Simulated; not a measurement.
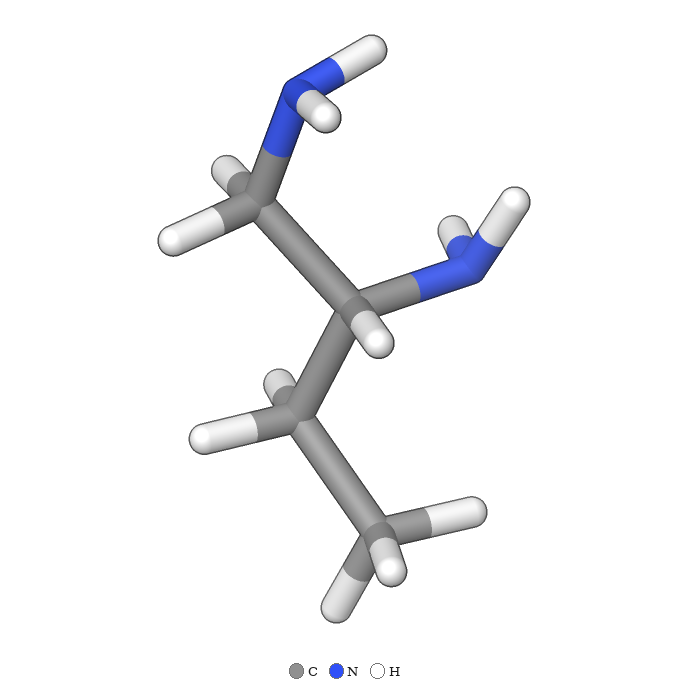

The picture shows the input geometry.

Input file:

```yaml
crystal:
  periodic: [false, false, false]
  atoms:
    - {symbol: C, position_ang: [-1.169738, 2.108788, -0.092482]}
    - {symbol: C, position_ang: [-1.100411, 0.638482, 0.277963]}
    - {symbol: C, position_ang: [0.164595, -0.056391, -0.206421]}
    - {symbol: N, position_ang: [1.326333, 0.549698, 0.427395]}
    - {symbol: C, position_ang: [0.056251, -1.571497, -0.004865]}
    - {symbol: N, position_ang: [1.185887, -2.369587, -0.438891]}
    - {symbol: H, position_ang: [-2.069074, 2.578605, 0.312326]}
    - {symbol: H, position_ang: [-0.298130, 2.643181, 0.287719]}
    - {symbol: H, position_ang: [-1.188190, 2.236260, -1.178625]}
    - {symbol: H, position_ang: [-1.160085, 0.525261, 1.368684]}
    - {symbol: H, position_ang: [-1.968652, 0.107694, -0.127205]}
    - {symbol: H, position_ang: [0.265742, 0.130480, -1.285476]}
    - {symbol: H, position_ang: [2.186030, 0.165426, 0.056486]}
    - {symbol: H, position_ang: [1.317610, 0.367421, 1.425750]}
    - {symbol: H, position_ang: [-0.108672, -1.770740, 1.061620]}
    - {symbol: H, position_ang: [-0.836370, -1.936460, -0.525094]}
    - {symbol: H, position_ang: [1.371052, -2.230175, -1.425079]}
    - {symbol: H, position_ang: [2.025833, -2.116456, 0.066216]}
basis:
  gaussian: {orbitals: def2-SVP}
hamiltonian: {xc: {name: r2SCAN}}
md: {timestep: 1 fs, n_steps: 20, ensemble: nve, temperature: 1000, initial_velocities: maxwell_boltzmann, seed: 303}
```

It was started with:

```sh
dft run in.yaml --threads 2 --pin off --events-out ev --progress --plain --max-ram 22528MiB --backend cpu
```

Output (its end):

```
mean field -7312.51206500 eV, -268.7298617902 hartree, gradient 2.6e-5 eV, S^2 0.000000; 1 other end points of the search recorded, 0 dependent functions left out
the calculation of the forces begins
reference -7312.51207609 eV, -268.7298621977 hartree; 25, 25 occupied and 119, 119 virtual orbitals, 1672 factors
md step    20: t =    20.00 fs  T =   359.3 K  F+E_penalty+E_count = -7312.51206500 eV  E_kin = 0.743172 eV  conserved = -7311.76889273 eV  (48 SCF iters)
Total energy: -7312.51207609 eV, -268.7298621977 hartree
Atom 0 at    -1.067187     2.084193    -0.032012 Å, force    -1.258840    -2.200462    -2.109400 eV/Å
Atom 1 at    -1.200424     0.565329     0.290462 Å, force     0.777861     1.320338    -0.207832 eV/Å
Atom 2 at     0.106671    -0.033959    -0.148495 Å, force     1.111623    -1.877764     2.392368 eV/Å
Atom 3 at     1.395340     0.596755     0.326167 Å, force    -0.436831    -1.813127    -1.438234 eV/Å
Atom 4 at    -0.002360    -1.593056    -0.019316 Å, force     3.290142     1.414788    -1.428257 eV/Å
Atom 5 at     1.224238    -2.332697    -0.424128 Å, force    -1.183552     0.185448     4.335331 eV/Å
Atom 6 at    -1.998269     2.560902     0.214221 Å, force    -0.623197     0.879228    -0.257357 eV/Å
Atom 7 at    -0.233476     2.602297     0.350404 Å, force     1.265609     0.414943     1.455094 eV/Å
Atom 8 at    -0.787980     2.060242    -1.111775 Å, force    -0.839237     0.682132     0.096018 eV/Å
Atom 9 at    -1.439867     0.507765     1.360252 Å, force     0.009714    -0.701974     0.257426 eV/Å
Atom 10 at    -1.948312    -0.028282    -0.343012 Å, force     0.282299     1.250589     0.891213 eV/Å
Atom 11 at     0.082969     0.088296    -1.164906 Å, force     0.279456     0.726452    -3.398296 eV/Å
Atom 12 at     2.152267    -0.141998     0.344560 Å, force    -1.039750     1.096925    -0.043519 eV/Å
Atom 13 at     1.289453     0.936302     1.249754 Å, force    -0.119171     0.311868     1.540424 eV/Å
Atom 14 at    -0.375669    -1.751019     0.941578 Å, force    -0.156222    -1.195896     2.393794 eV/Å
Atom 15 at    -0.737478    -1.926859    -0.681771 Å, force    -1.793365    -0.485725    -1.353937 eV/Å
Atom 16 at     1.381271    -2.305891    -1.372714 Å, force     0.364181     0.368142    -2.902946 eV/Å
Atom 17 at     2.018703    -1.913445     0.064725 Å, force     0.069280    -0.375904    -0.221891 eV/Å
Dipole moment:    -0.010276     0.047061     0.065454 e Å
```

The run converged.

Run time: the run behind this (18 atoms in its input) took 1.9 min (wall time) on 2 threads of AMD EPYC 7R13. The host was shared, and the program was a development build.
